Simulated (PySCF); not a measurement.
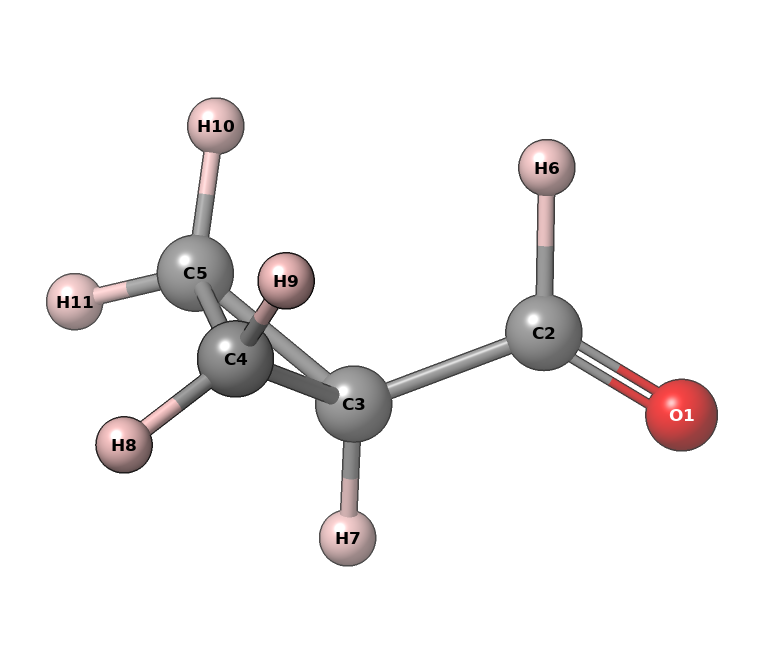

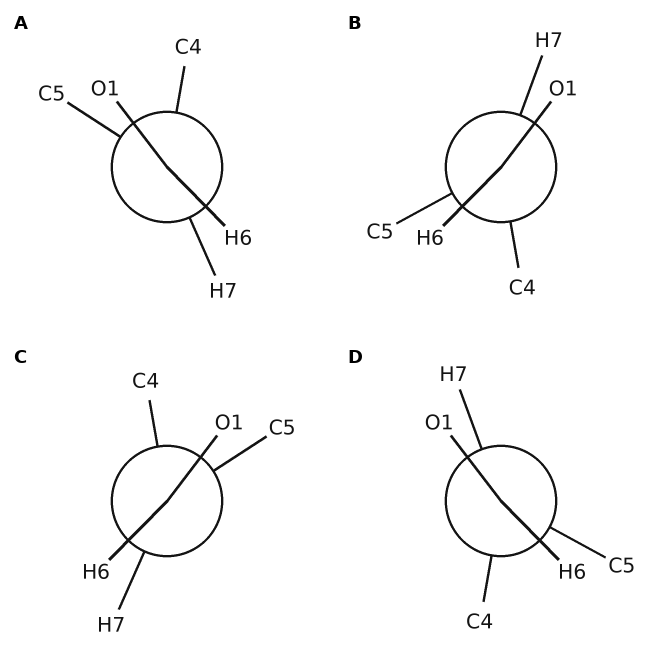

Depth is shown by fading: the farther an atom, the more it takes the colour of the background. Bonds that would overlap in a projection are set slightly apart. Geometry: a distorted geometry made from a computed GFN2-xTB structure, not a minimum.

Which Newman projection shows the view along C2–C3, with C2 in front?

B. The torsion angle O1–C2–C3–C4 is 133°, anticlinal.

Cost: the PBE0/pcSseg-1 NMR shielding run behind this (11 atoms in its input) took 7.1 s (wall time) on one thread of Intel Xeon 6975P-C, with a peak memory of 0.51 GiB. The host was shared, so the time is rough.
